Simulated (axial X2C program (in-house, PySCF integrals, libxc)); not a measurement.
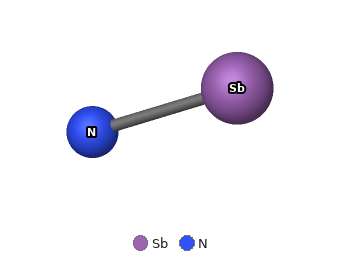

*The molecule at the reference distance of 1.808 Å.*

# SbN⁺: relativistic diatomic calculation

- system: SbN⁺. The reference is closed-shell SbN; the roots are the vertical energies to take an electron from it, which leaves states of SbN⁺. The distance is the PBE0 minimum at charge 0.
- method: EOM-IP-CCSD, two-component X2C with atomic mean-field Coulomb and Gaunt terms, Sb dyall-cv3z, N dyall-av3z (cores contracted) (axial X2C program (in-house, PySCF integrals, libxc))

## The input
```
{"zs": [51, 7], "q": 1, "bas": ["dyall-cv3z", "dyall-av3z"], "r0": 1.93, "eom": "ip", "rq": 0, "thr": -2.0, "nmax": 95, "grid": [1, 0.96, 1.045, 0.92, 1.09, 1.15]}
```

The line is the task of a batch: nuclear charges, charge, bases, a first guess of the distance and further settings. This report covers the levels named above. The log is that of the reference distance 1.808 Å.

Hardware: 1 thread of Arm Neoverse N1, 54 GiB of memory available, shared host.

The run was one of a batch that the task file lists, launched with:
```bash
python <driver script> task.json out
```

## Log
```
two-component X2C + atomic mean field  HF
basis functions 181  fitting functions 940  grid points 5076
iter        total energy     max residual
   1      -6529.658271710     4.01e-01
   2      -6529.684268397     4.79e-03
   3      -6529.685452498     4.61e-03
   4      -6529.685814378     3.63e-03
   5      -6529.686084203     4.13e-03
   6      -6529.686288301     3.11e-03
   7      -6529.686615347     2.77e-03
   8      -6529.687146945     2.81e-03
   9      -6529.688826966     2.07e-03
  10      -6529.689526260     4.69e-04
  11      -6529.689432277     1.13e-03
  12      -6529.689544953     3.53e-04
  13      -6529.689521263     5.76e-04
  14      -6529.689554986     9.49e-05
  15      -6529.689554523     1.23e-04
  16      -6529.689555420     5.63e-05
  17      -6529.689555656     1.90e-05
  18      -6529.689555690     1.56e-06
  19      -6529.689555690     4.00e-07
converged
one-electron -9173.87792903  Coulomb 2719.26116514  exact exchange -175.78401809  xc functional 0.00000000  nuclear repulsion 104.48908424  atomic mean-field constant -3.77785795
correlated 20  virtual 258  natural virtual 82  E(MP2) -0.823087857  MP2 remainder -0.106551687
iter   CCSD correlation   residual
   1     -0.638528304   2.99e-01
   2     -0.667798906   1.73e-01
   3     -0.680599152   6.72e-02
   4     -0.682564528   3.49e-02
   5     -0.683849464   1.64e-02
   6     -0.684211940   6.38e-03
   7     -0.684237354   2.97e-03
   8     -0.684307869   1.25e-03
   9     -0.684310855   4.55e-04
  10     -0.684314794   1.88e-04
  11     -0.684311637   7.23e-05
  12     -0.684313412   3.34e-05
  13     -0.684312496   1.72e-05
  14     -0.684312357   9.05e-06
  15     -0.684312318   5.38e-06
  16     -0.684312140   3.41e-06
  17     -0.684312089   2.02e-06
  18     -0.684312085   9.07e-07
(T) -0.028424232230572673  T1 0.0775  D1 0.1758  max T2 0.138
EOM-IP-CCSD roots
2*Omega      energy/Eh   energy/eV  one-particle weight
    1       0.36985543     10.0643      0.911
    1       0.38958267     10.6011      0.952
    1       0.56197764     15.2922      0.774
    1       0.57117153     15.5424      0.000
    3       0.38020702     10.3460      0.904
    3       0.58718030     15.9780      0.000
    3       0.60365157     16.4262      0.006
    5       0.63003448     17.1441      0.000
```

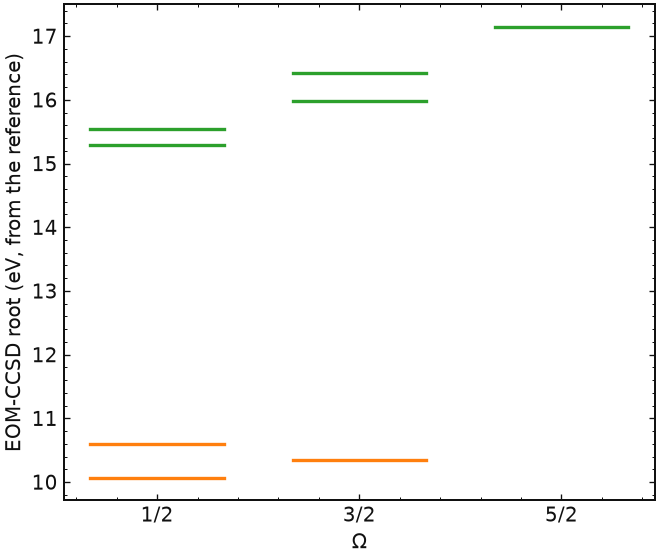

*EOM-CCSD roots by Ω at 1.81 Å; roots whose one-particle weight is under 0.8 have the second colour.*

The lowest has Ω = 1/2 and lies at 10.064 eV, with one-particle weight 0.91. 5 of the 8 roots are less well described at this level.

## Summary

| quantity | value |
| --- | --- |
| outcome | converged |
| HF energy of the reference SbN | −6529.68956 hartree |
| MP2 energy of the reference SbN | −6530.51264 hartree |
| CCSD energy of the reference SbN (with the MP2 share of the virtual spinors left out of the coupled-cluster step) | −6530.48042 hartree |
| CCSD(T) energy of the reference SbN | −6530.50884 hartree |
| T1 diagnostic (spinor form; for a closed shell √2 times the usual value) | 0.077 |
| wall time | 39 s |
| peak memory | 1.2 GiB |
